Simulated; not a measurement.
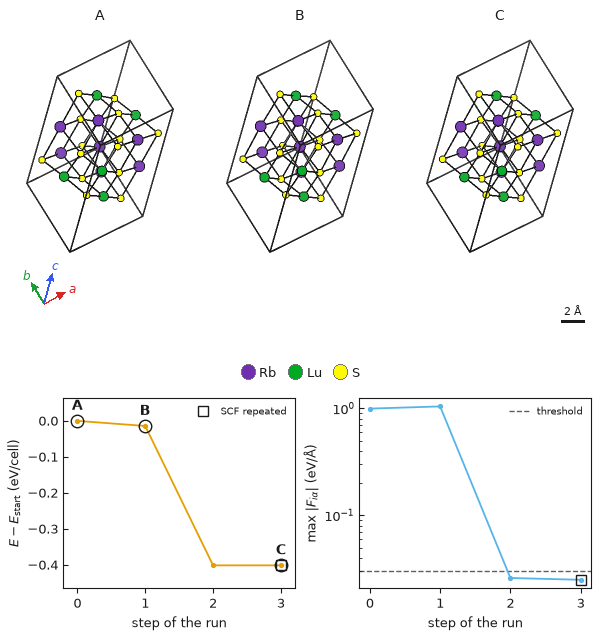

Frames of a relaxation of solid RbLuS₂ (a generated structure, set up in P1), marked on the history of the run. The picture is a ball-and-stick view of the cell of the calculation, reduced to other axes, seen from a free direction. Lengths and directions refer to the drawn axes.

Level of theory: DFT r2SCAN, scalar-relativistic, plane waves, PAW.

Input
```yaml
crystal:
  lattice:
    - [-5.9635213644, 1.1476802234, 7.6385956372]
    - [1.9878404548, -5.7384011068, 7.6385956387]
    - [3.9756809096, 4.5907208884, 7.6385956364]
  atoms:
    - { symbol: Rb, position: [0.4997564656, 0.5041407616, 0.5032020919] }
    - { symbol: Rb, position: [0.7840391346, 0.0651309065, 0.6507227786] }
    - { symbol: Rb, position: [0.0664039123, 0.657002867, 0.7898635586] }
    - { symbol: Rb, position: [0.3526357615, 0.2156550671, 0.9276048219] }
    - { symbol: Rb, position: [0.6462059637, 0.7901756313, 0.0661172903] }
    - { symbol: Rb, position: [0.9265597749, 0.3550133889, 0.213473269] }
    - { symbol: Rb, position: [0.2063328302, 0.9303954311, 0.3626160708] }
    - { symbol: Lu, position: [1.0089967921, 0.0057075818, -0.0090854493] }
    - { symbol: Lu, position: [0.2913872574, 0.5709228831, 0.1349064361] }
    - { symbol: Lu, position: [0.575272509, 0.1483662744, 0.2774644514] }
    - { symbol: Lu, position: [0.8587731342, 0.7152013965, 0.4264345481] }
    - { symbol: Lu, position: [0.1444275789, 0.2848863098, 0.5693017887] }
    - { symbol: Lu, position: [0.4251097958, 0.8614675639, 0.7102620856] }
    - { symbol: Lu, position: [0.7112498434, 0.4257685362, 0.8575004498] }
    - { symbol: S, position: [0.2804824986, 0.2654706747, 0.2737817121] }
    - { symbol: S, position: [0.5654387839, 0.8402333306, 0.4116028379] }
    - { symbol: S, position: [0.8412922996, 0.4176795856, 0.5536365164] }
    - { symbol: S, position: [0.1242323082, 0.9877677092, 0.705905846] }
    - { symbol: S, position: [0.41056404, 0.549279667, 0.8422272679] }
    - { symbol: S, position: [0.6958148798, 0.1267260901, 0.9865564952] }
    - { symbol: S, position: [0.9811919722, 0.6984692668, 0.1255568671] }
    - { symbol: S, position: [0.7387423526, 0.7303165606, 0.7272275854] }
    - { symbol: S, position: [0.0164224044, 0.302351301, 0.8730623976] }
    - { symbol: S, position: [0.2962626439, 0.876538202, 0.0111527469] }
    - { symbol: S, position: [0.5880422279, 0.4415048216, 0.156154303] }
    - { symbol: S, position: [0.8806911307, 0.0115669338, 0.2971961005] }
    - { symbol: S, position: [0.1521914688, 0.5870818267, 0.4413771978] }
    - { symbol: S, position: [0.4429355913, 0.1587739967, 0.584128914] }
basis:
  ecutwfc: 500
  xc_grid: 3
kpoints:
  mp_grid: { grid: [2, 2, 2], shift: [0.5, 0.5, 0.5] }
hamiltonian:
  xc: r2scan
scf:
  occupations: { method: gaussian, width: 0.02 }
output:
  forces: true
  stress: false
  eigenvalues: true
relax:
  adjacent_minimum: "off"
  f_tol: 0.03
  max_steps: 25
```

Command:
```bash
dft run input.yaml --threads 8 --pin off --max-ram 14336MiB --backend cpu --events-out ev --progress --plain --runs-dir out
```

### Describe the path.

Over 2 accepted moves (3 points after the start) the energy falls by 0.401 eV per cell of the calculation. Largest force component: 1 eV/Å at the start, 0.025 eV/Å at the end. 1 step only repeated the SCF at the same geometry. Rb3 moves most: 0.14 Å along [3 −1 1]. Largest moves by element: Rb 0.14 Å, S 0.11 Å, Lu 0.10 Å. The cell stays as it was. Near-neighbour distances that change, for instance: Rb3–S27 3.437 → 3.305 Å, Lu8–S18 2.579 → 2.710 Å, Rb6–S15 3.432 → 3.305 Å, Rb7–S16 3.428 → 3.306 Å. Bond angles that change, for instance: S19–Rb3–S22 174.0° → 179.9°, S16–Lu13–S18 99.0° → 94.2°, S19–Rb3–S23 101.9° → 106.0°. The space group (tolerance 0.01 Å) goes from P1 (No. 1) to R-3m (No. 166). From step 0 to 1: S15 moves most (0.18 Å), energy −14.2 meV per cell of the calculation. From step 1 to 3: Lu13 moves most (0.10 Å), energy −0.387 eV per cell of the calculation.

Time and hardware: the r2SCAN relaxation behind this (28 atoms in its input) took 2.1 min of wall time on 8 threads of Arm Neoverse V1, with a peak memory of 3.8 GiB. The host was shared, so the time is rough. The program was a development build.
